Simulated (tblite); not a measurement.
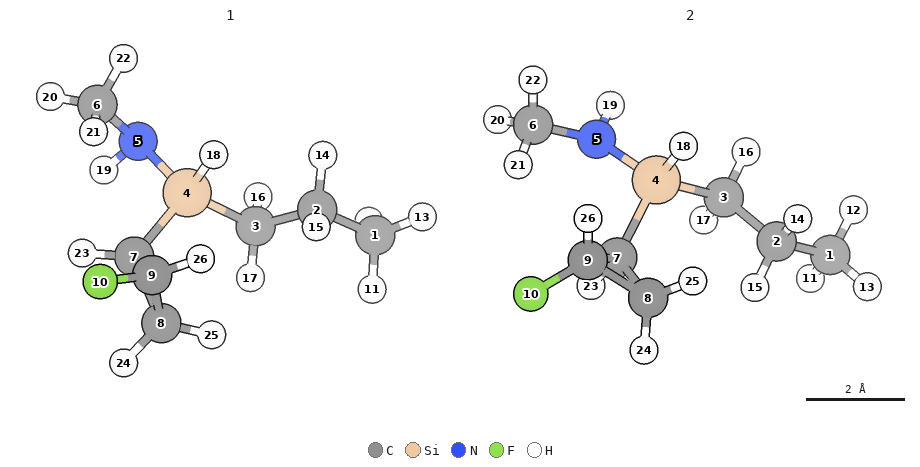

Two geometries of C7H16FNSi, drawn at one scale. One is the start of a relaxation, the other its converged end. A ball-and-stick model, seen at a tilt.

Level of theory: GFN2-xTB geometry optimisation, gas phase in tblite 0.8.0. 

Which geometry has the lower energy?

Answer. Structure 2 is the relaxed one. The atom that moves furthest after the best rigid fit is H25 (2.00 Å). Largest moves by element: H 2.00 Å, C 1.15 Å, F 0.95 Å, Si 0.37 Å, N 0.33 Å. Among the contacts that change: N5–H19 1.063 → 1.009 Å, Si4–N5 1.770 → 1.719 Å, C8–H24 1.127 → 1.080 Å, C6–H21 1.128 → 1.086 Å. Among the angles between lasting bonds that change: Si4–N5–C6 105.4° → 123.7°, C8–C9–H26 110.3° → 121.3°, F10–C9–H26 119.9° → 109.5°. Among other motions, torsion angles change about Si4–C7 by about 55°, C3–Si4 by about 55°. After 230 geometry steps the energy has fallen by 1.173 eV. Cost: 4.4 s on 1 thread of Arm Neoverse N1, on a shared host.
